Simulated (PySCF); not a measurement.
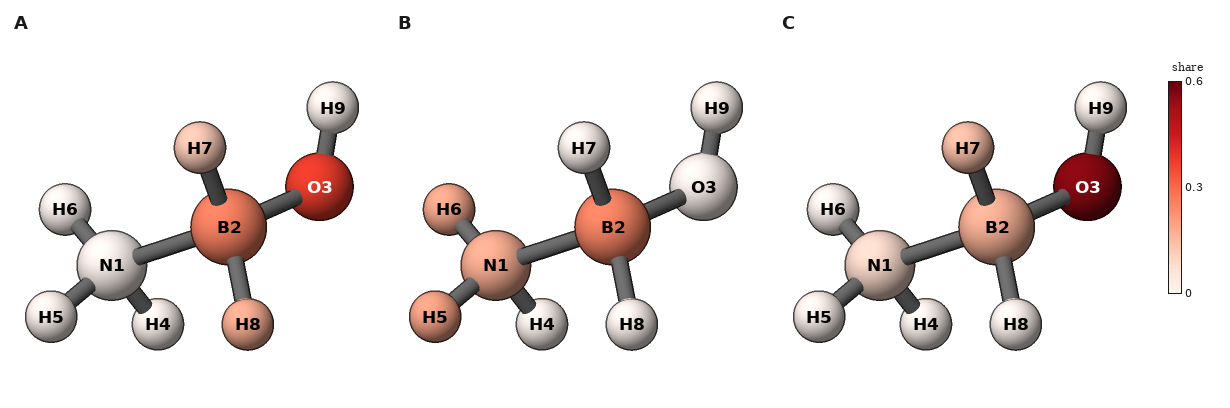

Each panel colours the atoms by their Löwdin share in one orbital (up to four of the largest shares; other atoms are shown as zero). Geometry: a frame of a GFN2-xTB molecular-dynamics simulation, not a minimum. Method: PBE0/def2-SVPD (PySCF 2.14.0).

The panels show the HOMO−1, HOMO, LUMO, in some order. Which is which?

A: HOMO, −7.27 eV; O3 0.37, B2 0.25, H8 0.17, H7 0.12
B: LUMO, −0.12 eV; B2 0.25, H5 0.19, H6 0.18, N1 0.17
C: HOMO−1, −7.76 eV; O3 0.56, B2 0.16, H7 0.14, N1 0.08

The TDDFT PBE0/def2-SVPD run behind this (9 atoms in its input) needed 4.2 s of wall time on one thread of Arm Neoverse V1, with a peak memory of 0.48 GiB. The host was shared with other jobs.
